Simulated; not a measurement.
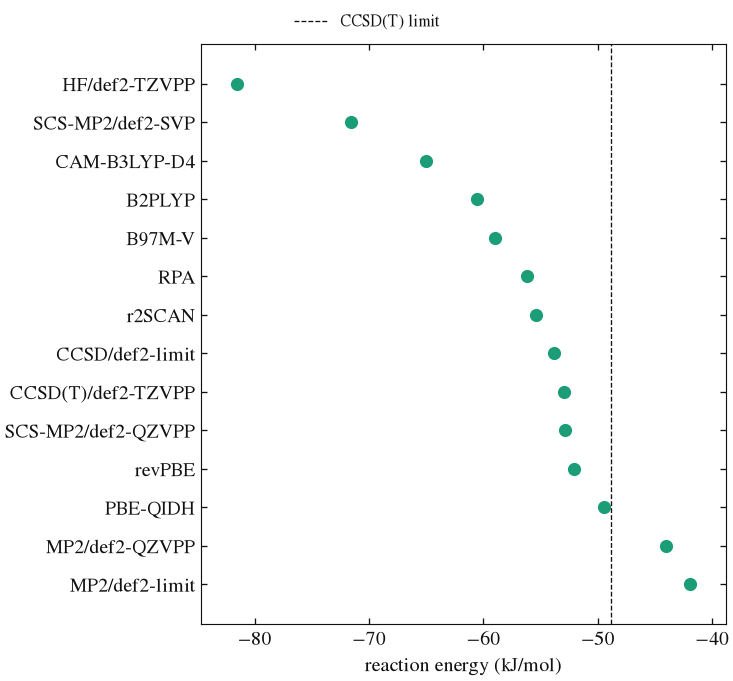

Electronic reaction energy of CH₇BSSi ([SiH3]CBS) + HF (F) → CH₆BFSi (FBC[SiH3]) + H₂S (S) (SMILES in brackets) at several levels (functionals in def2-TZVPP unless a basis is named), isolated molecules at PBE0-D4 triple-zeta geometries, minima by their frequencies, no zero-point or thermal terms. The line is frozen-core CCSD(T) at the basis limit (MP2 extrapolated from triple and quadruple zeta, plus CCSD(T) less MP2 in a smaller set). B2PLYP, RPA and PBE-QIDH hold a correlation term that converges slowly with the basis, so part of the distance to the limit is basis error. No dispersion term is added to B2PLYP, r2SCAN, revPBE and PBE-QIDH. The distance of SCS-MP2/def2-SVP, CCSD(T)/def2-TZVPP, SCS-MP2/def2-QZVPP and MP2/def2-QZVPP to the limit includes basis error. The limit lies 4.1 kJ/mol from CCSD(T)/def2-TZVPP, so the line itself is uncertain by a part of that.

### What do zero-point energy and temperature add?

Zero-point change −4.8 kJ/mol; at 298.15 K and 1 bar the CCSD(T) limit plus thermal terms gives an enthalpy of reaction of −53.8 and a free energy of −58.9 kJ/mol (harmonic PBE0-D4 modes, ideal gas).

### Give the values.

```tsv
level	kJ/mol	less CCSD(T) limit
HF/def2-TZVPP	−81.5	−32.7
SCS-MP2/def2-SVP	−71.6	−22.7
CAM-B3LYP-D4	−65.0	−16.1
B2PLYP	−60.5	−11.6
B97M-V	−59.0	−10.1
RPA	−56.1	−7.3
r2SCAN	−55.4	−6.5
CCSD/def2-limit	−53.8	−5.0
CCSD(T)/def2-TZVPP	−52.9	−4.1
SCS-MP2/def2-QZVPP	−52.8	−3.9
revPBE	−52.1	−3.2
PBE-QIDH	−49.4	−0.6
MP2/def2-QZVPP	−44.0	4.9
MP2/def2-limit	−41.9	7.0
CCSD(T) limit	−48.9	0.0
```

Note: one conformer of each flexible molecule.
